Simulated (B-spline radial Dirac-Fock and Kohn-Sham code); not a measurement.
Einsteinium (Z = 99). Method: a Dirac–Hartree–Slater potential of the neutral atom, no hole, surface-current nucleus (computed with a radial B-spline solver).

A figure with this caption is to be made: «L3-subshell internal conversion coefficients against transition energy, at the marked points and joined by straight lines (also across edges).» What will it show?

M1 goes from 1.87 at 24.5 keV to 3.45 × 10⁻⁵ at 1000 keV; M2 goes from 22600 at 24.5 keV to 3.24 × 10⁻⁴ at 1000 keV; M3 goes from 1.04 × 10⁷ at 24.5 keV to 0.00244 at 1000 keV; M4 goes from 6.40 × 10⁸ at 24.5 keV to 0.0110 at 1000 keV.

The result:

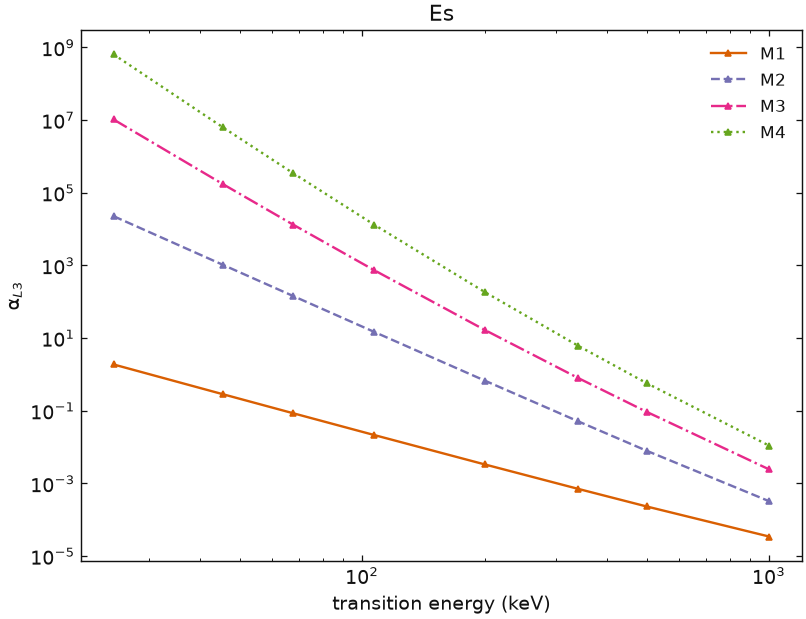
